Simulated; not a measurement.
TmN: single-point calculation

System: TmN (Fm-3m, 2 atoms in the cell).
Method: DFT LDA, scalar-relativistic, plane waves, PAW, no spin polarisation.

It belongs to a series of runs on one base structure; here: constrained RPA, f model.

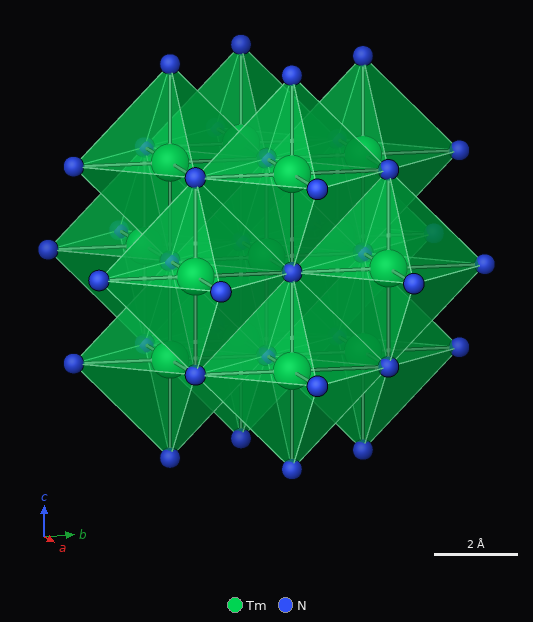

Fig. 1: The structure (polyhedral view of the cell 4 times as large as that of the calculation, set on its symmetry axes, seen slightly off an axis; polyhedra are completed across the faces of the cell). An atom can appear more than once, as a periodic image.

### Input
```yaml
crystal:
  lattice:
    - [0.0, 2.4044996604, 2.4044996604]
    - [2.4044996604, 0.0, 2.4044996604]
    - [2.4044996604, 2.4044996604, 0.0]
  atoms:
    - { symbol: Tm, position: [0.5, 0.5, 0.5] }
    - { symbol: "N", position: [0.0, 0.0, 0.0] }
basis:
  ecutwfc: 420
  ecutrho_ratio: 4
kpoints:
  mp_grid: { grid: [6, 6, 6] }
hamiltonian:
  xc: lda
scf:
  occupations: { method: gaussian, width: 0.05 }
  n_extra_bands: 19
output:
  eigenvalues: true
  crpa:
    accuracy: low
    n_empty_bands: 92
    ecut_chi: 150.0
    kmesh: [6, 6, 6]
    target_bands: [v6, c1]
    projections: [{ species: Tm, l: f }]
```

Run as:
```bash
dft run input.yaml --threads 4 --pin off --max-ram 6144MiB --backend cpu --events-out ev --progress --plain --runs-dir out
```

### Output
```
Tm: projections on atomic orbitals take those of the free atom [Kr 4d10] 4f13 5s2 5p6 5d0 6s2, of charge +0.00 (hamiltonian.pseudopotentials.projection_atoms); the dataset's partial waves leave at most 2.0e-4 of an orbital's norm unspanned inside its sphere
scf.n_extra_bands = 19 over 14 filled bands (N_el = 28.0): the run solves 33 bands
Engine: dft, x86_64-unknown-linux-gnu
Pseudopotentials: kind: paw
Pseudopotential: Tm, paw, valence charge 23, recommended cutoff 420 eV (normal), Tm.paw
Pseudopotential: N, paw, valence charge 5, recommended cutoff 420 eV (normal), N.paw
Functional definition: SPW92
  exchange = slater_x
  correlation = pw_c
Crystal: 2 atoms, lattice volume = 27.804 Å³
Basis set: ecut = 420 eV, 537 PW (Γ)
Bands: 33, of which v1, the nominal top of the filled ones, is band 14 counted from 1 (13 counted from 0)
Symmetry: 48 space group operations
Space group: Fm-3m (ITA 225), of the structure as read, at distance tolerance 3.0e-5 Å
k-points: 16 of 216
Non-local potential: Tm, projectors of the file, l = 0: 3, l = 1: 2, l = 2: 2, l = 3: 3
Non-local potential: N, projectors of the file, l = 0: 2, l = 1: 2, l = 2: 1
PAW form: soft (Blöchl's): semilocal exchange-correlation on the pseudo side does not see the compensation charge
PAW frozen core: Tm, regenerated for the run's functional, and the local potential with it (the file was generated under x = pbe(κ = 0.804, μ = 0.2195149727645171), c = pbe(β = 0.06672455060314922))
PAW frozen core: N, regenerated for the run's functional, and the local potential with it (the file was generated under x = pbe(κ = 0.804, μ = 0.2195149727645171), c = pbe(β = 0.06672455060314922))
PAW one-centre angular grid: Tm, 590 points (default); XC on 64 Gauss nodes
PAW one-centre angular grid: N, 110 points (default); XC on 64 Gauss nodes
Initial density: superposition of atomic densities (neutral atoms: chi_scale 0, normalization atom), corrected by the library's trained network
Initial wavefunctions: pseudopotential atomic-orbital guess
Functional: x = slater, c = lda
SCF iter   1: F=—  HF=-13058.913007 eV  |F-HF|=—  |Δ(HF+E_count)|=         —  Δρ=4.06e-2  dr2=4.35e-1  ethr=1.77e-3  ⟨swp⟩=5.9  Hψ=2797  notcnv=0  defer=72
preconditioner: auto → Kerker (q_TF=auto, 2.731 Å⁻¹)  [metal: Δε(μ)=0.050 eV  Ē_g=25.096 eV  σ=0.050 eV  W_gap=0.48  n_scr=14 (ndim 8)  ℏωp=35.9 eV  f_vac=0.000  D(μ)=10.10/eV (n_scr^D=258)]
SCF iter   2: F=—  HF=-13058.884868 eV  |F-HF|=—  |Δ(HF+E_count)|=   2.81e-2  Δρ=2.23e-2  dr2=1.38e-1  ethr=1.55e-3  ⟨swp⟩=1.1  Hψ=659  notcnv=0  defer=80
SCF iter   3: F=—  HF=-13058.871490 eV  |F-HF|=—  |Δ(HF+E_count)|=   1.34e-2  Δρ=3.64e-3  dr2=3.54e-3  ethr=4.93e-4  ⟨swp⟩=2.2  Hψ=503  notcnv=0  defer=142
SCF iter   4: F=—  HF=-13058.871159 eV  |F-HF|=—  |Δ(HF+E_count)|=   3.31e-4  Δρ=7.43e-4  dr2=7.95e-5  ethr=1.26e-5  ⟨swp⟩=1.9  Hψ=414  notcnv=0  defer=158
SCF iter   5: F=—  HF=-13058.871152 eV  |F-HF|=—  |Δ(HF+E_count)|=   6.79e-6  Δρ=3.29e-4  dr2=1.37e-5  ethr=2.84e-7  ⟨swp⟩=2.4  Hψ=595  notcnv=0  defer=158
SCF iter   6: F=—  HF=-13058.871147 eV  |F-HF|=—  |Δ(HF+E_count)|=   4.92e-6  Δρ=1.03e-4  dr2=1.47e-6  ethr=4.89e-8  ⟨swp⟩=2.4  Hψ=543  notcnv=0  defer=158
SCF iter   7: F=—  HF=-13058.871147 eV  |F-HF|=—  |Δ(HF+E_count)|=   3.24e-7  Δρ=2.66e-5  dr2=1.54e-7  ethr=5.26e-9  ⟨swp⟩=2.0  Hψ=425  notcnv=0  defer=158
SCF iter   8: F=-13058.871146 eV  HF=-13058.871146 eV  |F-HF|=1.32e-8  |Δ(HF+E_count)|=   9.14e-8  Δρ=8.11e-6  dr2=9.95e-9  ethr=3.57e-10  ⟨swp⟩=9.1  Hψ=2833  notcnv=0
SCF 1 converged in 8 iterations: F = -13058.871146 eV  dr2 = 9.95e-9
  greatest PAW one-centre occupation: 0.990 electrons in one spin orbital (limit 2), on the Tm atom at site 0 (counted from 0), in its partial waves of l = 0
NSCF: frozen V_eff on 16 k-points
NSCF: frozen V_eff on 216 k-points
cRPA screening: q 1/216
cRPA screening: q 2/216
cRPA screening: q 10/216 (q-point 3)
cRPA screening: q 18/216 (q-point 4)
cRPA screening: q 22/216 (q-point 8)
cRPA screening: q 28/216 (q-point 9)
cRPA screening: q 52/216 (q-point 10)
cRPA screening: q 76/216 (q-point 11)
cRPA screening: q 100/216 (q-point 12)
cRPA screening: q 112/216 (q-point 15)
cRPA screening: q 118/216 (q-point 16)
cRPA screening: q 142/216 (q-point 17)
cRPA screening: q 154/216 (q-point 22)
cRPA screening: q 157/216 (q-point 52)
cRPA screening: q 181/216 (q-point 53)
cRPA screening: q 205/216 (q-point 59)
SCF converged after 8 iterations
Free energy (F): -13058.871146 eV
Harris-Foulkes:  -13058.871146 eV  (|F-HF|=1.32e-8)
Internal energy: -13058.855513 eV  (E = F + TS)
E sigma→0 (E₀):  -13058.863330 eV
Entropy (-TS):   -0.015633 eV (-7.817 meV/atom)
Fermi energy:    14.593238 eV
--- Per-component energies (eV) ---
  E_band       = 138.199349
  E_kinetic    = 494.506966
  E_local      = -5502.282381  (includes V_loc(G=0)·N_el)
  E_nonlocal   = 1510.272337
  E_hartree    = 2274.441133
  E_xc         = -230.427289
  E_vxc        = -279.128022  (∫ρ·V_xc dr)
  E_paw        = -7429.432132  (= ΣΔE_a)
  E_vpaw       = -634.058299  (= ΣTr[D̂ρ^β])
  E_aug_tail   = -0.000031  (compensation charges beyond the density's cutoff)
  E_ewald      = -4178.041935
  E_core_change = 2.107818  (= ΣΔE_core)
  E_smearing   = -0.015633  (= −TS)
  E_closure    = -0.000000  (closes the sum)
  Σ components = -13058.871146   (vs F -13058.871146, Δ=0.00e0)
--- Band table (eV; the first three rows and the last of 16) ---
  k-point 0: bands = ["-34.3125", "-7.1411", "-7.1411", "-7.1411", "1.3046", "13.2451", "13.2451", "13.2451", "14.2842", "14.4752", "14.4752", "14.4752", "15.6374", "15.6374", "15.6374", "18.5770", "18.5770", "18.5770", "18.6262", "20.9024", "20.9024", "26.8603", "40.8396", "40.8396", "40.8396", "40.9018", "40.9018", "40.9018", "43.9351", "43.9351", "43.9351", "46.8929", "46.8929"]
  k-point 1: bands = ["-34.2956", "-7.4568", "-7.1631", "-7.1631", "1.8229", "12.4859", "13.0472", "13.0472", "14.2942", "14.4250", "14.4250", "14.4767", "14.8573", "15.0374", "15.0374", "18.7639", "19.3336", "19.3336", "20.1300", "22.2220", "22.2220", "28.6539", "35.7530", "37.2684", "37.2684", "41.6142", "41.9739", "41.9739", "42.7525", "42.7525", "44.9519", "47.3400", "47.3400"]
  k-point 2: bands = ["-34.2617", "-8.0141", "-7.2063", "-7.2063", "2.8517", "10.8613", "12.5299", "12.5299", "14.2862", "14.3431", "14.3431", "14.4797", "14.4825", "14.4825", "14.4982", "19.7157", "21.0974", "21.0974", "22.0890", "24.7589", "24.7589", "29.9864", "32.4517", "32.4517", "34.2859", "39.1750", "40.2054", "40.2054", "44.0206", "44.0206", "45.8538", "47.8080", "47.8080"]
  k-point 15: bands = ["-34.2225", "-7.8798", "-7.6140", "-7.5321", "2.3893", "12.3698", "12.9088", "13.0223", "14.2904", "14.3355", "14.3359", "14.3584", "14.4154", "14.5010", "14.6783", "17.7011", "21.3133", "23.3020", "24.4261", "24.6631", "26.3009", "28.0476", "30.7375", "32.2567", "36.0003", "36.9458", "38.4356", "42.7916", "43.3143", "44.7814", "45.6833", "46.5329", "47.6526"]
--- cRPA (band scheme, projected local orbitals): target bands 9..15 (1-based), 7 Wannier function(s), 6×6×6 mesh, 106 bands' worth read of 111 solved, ecut_chi 150.0 eV, v(q+G=0) probe_charge, pair densities all_electron ---
  bands read: the sum over 106 bands ends inside a degenerate multiplet in 13 slots, whose members it reads at an even weight; the widest, k=0: bands 106 to 108 (counted from 1) at 1/3 each
  χ-basis size per q: N_G = 112..125
  window electrons = 12.0000, filled by tetrahedron_uncorrected; constrained ε̄⁻¹(q = 0, 0) head = 0.112015; min gauge Gram eig = 0.3535
  Kanamori averages over each shell's own Wannier functions (sites counted from 0, functions from 1):
    Site 0, 4F, 7 of 7 f orbitals (Wannier functions 1, 2, 3, 4, 5, 6, 7; wannier90's mr 1, 2, 3, 4, 5, 6, 7):
      screened: U = 5.7934 eV, U' = 4.3390 eV, J = 0.6933 eV
      screened f-shell averages: U_bar = F0 = 4.5468 eV, J_bar = 0.9011 eV
      screened, to within: U = 1.5e-1 eV, U' = 1.5e-1 eV, J = 1.1e-2 eV
      screened f-shell averages, to within: U_bar = 1.3e-1 eV, J_bar = 1.5e-2 eV
      bare: V = 32.0043 eV, V' = 30.1460 eV, J = 0.8651 eV
      bare f-shell averages: V_bar = F0 = 30.4115 eV, J_bar = 1.1305 eV
  Hermiticity witness max|P − P†| over intra, direct and exchange elements: 2.49e-14 eV (screened), 3.55e-15 eV (bare)
  Reality witness max|Im| over intra, direct and exchange elements: 1.19e-14 eV (screened), 3.06e-18 eV (bare)
```

### File populations.tsv
```
format = "dft-crpa/5"
scheme = "band"
gauge = "projected_orbitals"
pair_densities = "all_electron"
projection_atoms = { Tm = "[Kr 4d10] 4f13 5s2 5p6 5d0 6s2" }
channels = "unpolarised"
target_bands = [9, 15] # 1-based inclusive; [v6, c1]
n_wann = 7
kmesh = [6, 6, 6]
coulomb_singularity = "probe_charge" # how the value at q + G = 0 is made
n_bands = 106 # of the sum over states
n_bands_solved = 111 # n_bands and the guard bands above it
multiplets_cut = [{ ik = 0, bands_in_whole_multiplets = 105, multiplet_ends_at = 108 }, { ik = 1, bands_in_whole_multiplets = 105, multiplet_ends_at = 107 }, { ik = 3, bands_in_whole_multiplets = 105, multiplet_ends_at = 107 }, { ik = 5, bands_in_whole_multiplets = 105, multiplet_ends_at = 107 }, { ik = 6, bands_in_whole_multiplets = 105, multiplet_ends_at = 107 }, { ik = 18, bands_in_whole_multiplets = 105, multiplet_ends_at = 107 }, { ik = 30, bands_in_whole_multiplets = 105, multiplet_ends_at = 107 }, { ik = 36, bands_in_whole_multiplets = 105, multiplet_ends_at = 107 }, { ik = 43, bands_in_whole_multiplets = 105, multiplet_ends_at = 107 }, { ik = 108, bands_in_whole_multiplets = 105, multiplet_ends_at = 107 }, { ik = 129, bands_in_whole_multiplets = 105, multiplet_ends_at = 107 }, { ik = 180, bands_in_whole_multiplets = 105, multiplet_ends_at = 107 }, { ik = 215, bands_in_whole_multiplets = 105, multiplet_ends_at = 107 }] # where n_bands ends inside a multiplet, whose members the sum reads at an even weight
ecut_chi_ev = 150.0 # of the sum over states
n_g_chi_min = 112 # of the sum over states
n_g_chi_max = 125 # of the sum over states
occupation_method = "tetrahedron_uncorrected" # the fill of the pass's bands
window_electrons = 12.0
eps_inv_head = 0.11201462478726967 # over all bands where the run has bounds, under no bound itself
head_ev = 0.2562989562386473 # what the value at q + G = 0 adds to the screened u_ev, u_prime_ev and u_bar_ev
gauge_min_gram_eig = 0.3534935224377325
accuracy = "low"
bounded_pairs = "on_site"
relative_bound_asked = 0.05 # of a bounded pair's interaction with itself less a negative term about q + G = 0
relative_bound = 0.047875794396229396 # the widest that a transfer ended at; inf where a lower bound tells none
atom_cut_share = 0.017538113661404207 # the most of relative_bound that the cut of the atoms' weakest response takes off q + G = 0
n_iterations_per_q = [2, 3, 2, 1, 2, 3, 3, 2, 2, 1, 1, 2, 2, 2, 2, 2, 1, 1, 1, 1, 2, 2, 2, 1, 2, 1, 1, 2, 2, 2, 3, 2, 1, 1, 2, 2, 3, 2, 2, 1, 1, 2, 2, 3, 2, 1, 1, 2, 2, 2, 2, 2, 1, 2, 1, 1, 2, 2, 1, 1, 1, 1, 1, 1, 2, 2, 2, 2, 2, 1, 2, 2, 2, 2, 2, 2, 1, 1, 2, 2, 2, 2, 1, 2, 2, 2, 2, 1, 1, 2, 2, 2, 1, 1, 1, 1, 1, 1, 1, 1, 1, 1, 1, 2, 2, 1, 1, 1, 1, 1, 2, 2, 2, 1, 1, 1, 2, 2, 1, 1, 2, 2, 1, 1, 1, 1, 2, 2, 1, 1, 1, 2, 2, 1, 1, 1, 1, 2, 1, 1, 1, 2, 2, 1, 2, 1, 1, 2, 2, 2, 1, 1, 1, 1, 2, 2, 1, 1, 1, 1, 1, 1, 2, 1, 1, 1, 1, 2, 2, 2, 1, 1, 2, 2, 2, 2, 1, 2, 2, 2, 3, 2, 1, 1, 2, 2, 2, 2, 2, 1, 2, 2, 1, 2, 2, 1, 1, 1, 1, 1, 1, 2, 2, 1, 2, 2, 1, 2, 2, 2, 2, 2, 1, 1, 2, 3] # Sternheimer iterations of each transfer, or of the one that it is turned from
solved_q = [0, 1, 2, 3, 7, 8, 9, 10, 11, 14, 15, 16, 21, 51, 52, 58] # counted from 0 in that order: the transfers that were solved themselves
n_responses = 1255 # of points of the mesh and spins, over the transfers in solved_q
omitted_band_gap_ev = 110.94775350013865 # the levels above the bands read over the highest of their spin channel that holds electrons, at the least
largest_band_residual_ev = 4.466736486087406e-6
dielectric_floor = 0.8669172416141264 # under the dielectric matrices' eigenvalues off q + G = 0

[[shells]]
site = 0 # counted from 0, as a deck's `site` is
l = "f"
label = "4F" # of the pseudo-atomic shell
wannier_functions = [1, 2, 3, 4, 5, 6, 7] # counted from 1, as the tensor files' indices are
mr = [1, 2, 3, 4, 5, 6, 7] # each function's real harmonic by wannier90's number, 1 to 2l+1, in the order of wannier_functions

[shells.screened]
u_ev = 5.793384271493705
u_prime_ev = 4.339004058331929
j_ev = 0.6933139176981284
u_bar_ev = 4.5467726602121825
j_bar_ev = 0.9010825195783823

[shells.screened_half_width]
u_ev = 0.14389088243584955
u_prime_ev = 0.143854654871847
j_ev = 0.010864390100825653
u_bar_ev = 0.12246236172006528
j_bar_ev = 0.014435810220123033

[shells.bare]
v_ev = 32.004325771717056
v_prime_ev = 30.146013052465655
j_ev = 0.865063340011052
v_bar_ev = 30.411486298072997
j_bar_ev = 1.130536585618395
```

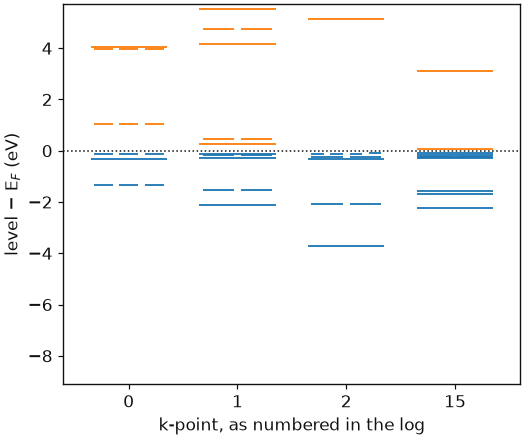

Fig. 2: Kohn–Sham levels near the Fermi level (dotted) at the few k-points that the log prints; levels within 0.02 eV of each other stand side by side. The system is metallic on the full mesh.

### Key numbers

```tsv
quantity	value
outcome	converged
space group (tolerance 0.01 Å)	Fm-3m (225)
electrons treated	28
free energy	−13058.8711 eV
Fermi energy	14.593 eV
gap on the k-point mesh	none (metallic)
hardware	4 threads of Intel Xeon @ 2.50GHz (Skylake/Cascade Lake), 16 GiB of memory available, shared host
wall time	2 min (CPU time 7.3 min)
peak memory	0.86 GiB
```

### Notes

The f shell of Tm is treated without spin polarisation, U or a localised state, so a metallic result may be an artefact of the set-up.
